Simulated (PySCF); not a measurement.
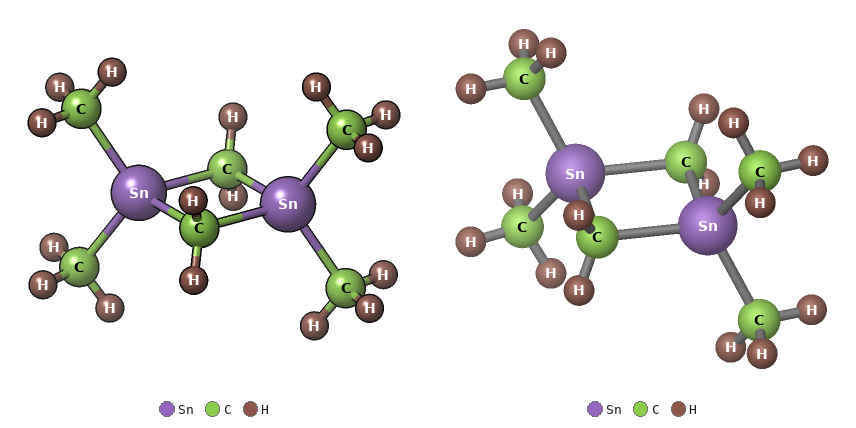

Two views of one molecule.

Computed geometry: PBE0-D3(BJ)/def2-SVP optimisation. No frequency run is at hand to confirm it as a minimum.

Q: What is the molecular formula?

A: C6H16Sn2, 24 atoms: 6 carbon, 16 hydrogen and 2 tin.

Q: How many bonds of each kind are drawn?

A: 16 C–H, 8 C–Sn. Sticks follow a distance rule.

The PBE0-D3(BJ)/def2-SVP geometry optimisation behind this (24 atoms in its input) took 4.3 min on one thread of Arm Neoverse V2, with a peak memory of 1.1 GiB. The host was shared with other jobs.
